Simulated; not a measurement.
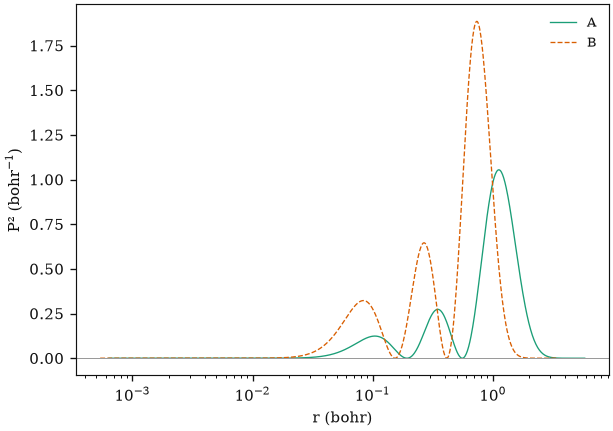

Two nuclei with the same 72 electrons, [Xe] 4f14 5d4 (high spin), were computed: Au⁷⁺; Np²¹⁺. Level of theory: scalar-relativistic Kohn-Sham, r2SCAN, spin-polarised, spherical densities, finite nucleus. Computed with the in-house radial solver.

The plot shows P² of the 5d up orbital in both runs (large components where relativistic).

Question: Assign A and B.

Answer: A is Au⁷⁺ (⟨r⟩ = 1.26 bohr, eigenvalue −105.4 eV); B is Np²¹⁺ (⟨r⟩ = 0.765 bohr, eigenvalue −520.0 eV). The larger nuclear charge pulls the orbital in.

Time and hardware: of two timed runs behind this, the shorter needed 0.21 s of wall time and the longer 0.22 s, on one thread (processor not recorded).
